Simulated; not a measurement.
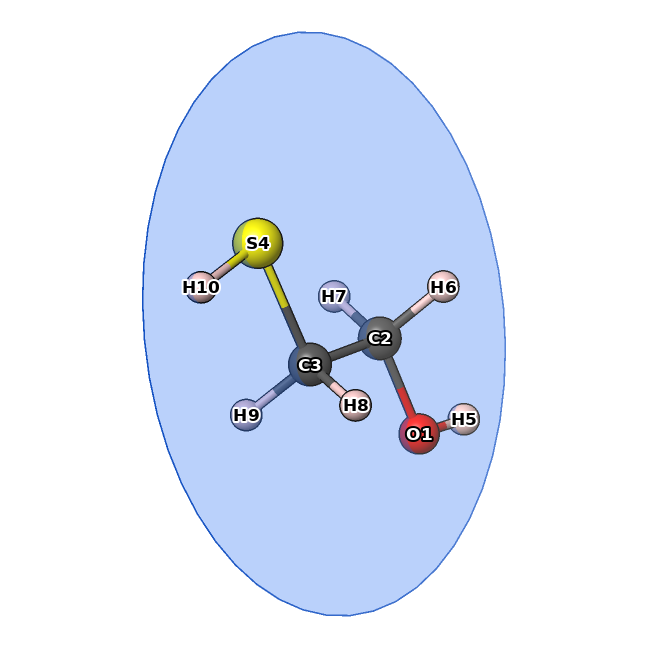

A disc through the centre of mass is drawn in. Depth is shown by fading: the farther an atom, the more it takes the colour of the background. The computed structure is the end point of a PBE0-D4/def2-TZVP optimisation.

Question: Is the plane of the disc a mirror plane of the structure?

Answer: Yes. The reflection leaves O1, C2, C3, S4, H5, H10 in place and moves H6 ↔ H7; H8 ↔ H9. The point group is Cs.

Run time: the PBE0-D4/def2-TZVP relaxation behind this (10 atoms in its input) took 39 s of wall time on 2 threads (processor not recorded). The program was a development build.
